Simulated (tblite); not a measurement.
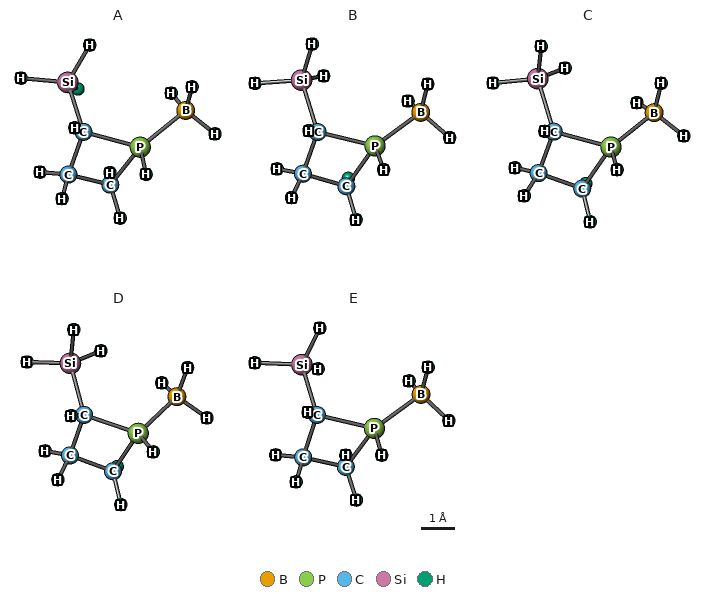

5 geometries from one relaxation of C$_{3}$H$_{12}$BPSi, in shuffled order. The picture is a ball-and-stick view, seen face on.

The calculation used tblite 0.8.0, GFN2-xTB geometry optimisation, gas phase. 

Q: Put them in the order of the run, from the start to the converged end.

A: D, C, B, E, A. They are steps 0, 21, 47, 57, 101, at +72.9 kJ/mol, +7.41 kJ/mol, +4.23 kJ/mol, +1.89 kJ/mol relative to the last. An H atom moves most after the best rigid fit: 1.11 Å. Largest moves by element: H 1.11 Å, B 0.36 Å, Si 0.21 Å, C 0.18 Å, P 0.17 Å. Near-neighbour distances that change, for instance: C–P 1.792 → 1.857 Å, C–Si 1.846 → 1.905 Å, C–C 1.504 → 1.543 Å, C–H 1.124 → 1.092 Å. Among the angles between lasting bonds that change: C–P–H 112.9° → 98.5°, C–P–H 113.0° → 99.2°, B–P–C 112.5° → 125.1°. Among other motions, torsion angles change about C–Si by about 30°. The energy falls by 72.9 kJ/mol in 101 geometry steps.
